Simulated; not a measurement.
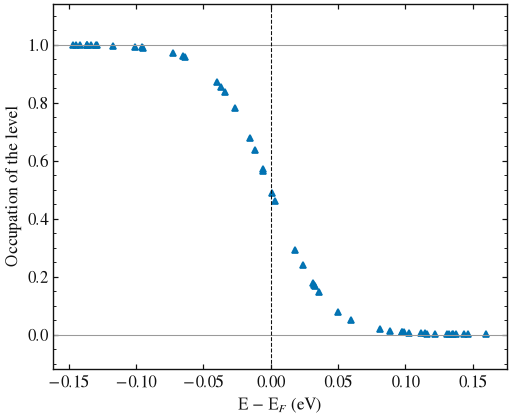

Occupations of the one-electron levels of the k mesh against their energy, from a run on CeNi2B2, space group P1 (No. 1), 5 atoms in the cell, with the program.

Name the smearing function and its width.

Fermi-Dirac smearing with a width of 0.021 eV. The occupations stay between 0 and 1 and have long exponential tails; the slope at the Fermi level is 1/(4 × width).

Run time: the run behind this (5 atoms in its input) took 1.9 min of wall time on one thread (processor not recorded). The program was a development build.
